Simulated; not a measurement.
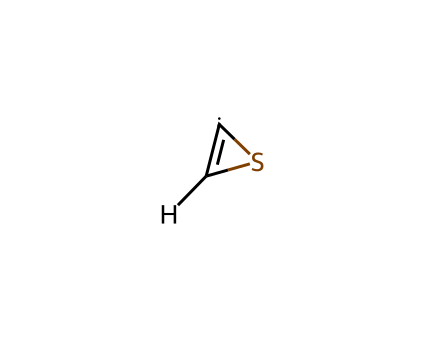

The species is neutral and a spin doublet. Computed geometry: PBE0-D4/def2-TZVP optimisation. No frequency run is at hand to confirm it as a minimum. Method: UHF-CCSD(T), frozen core/def2-TZVPP.

Predict the main results.

The species is C2HS (`[C]1=CS1`).
- ⟨S²⟩ of the determinant: 0.770
- T1 diagnostic: 0.018

The CCSD(T)/def2-TZVPP run behind this (4 atoms in its input) needed 18 s (wall time) on 2 threads of Arm Neoverse V1. The host was shared, and the program was a development build.
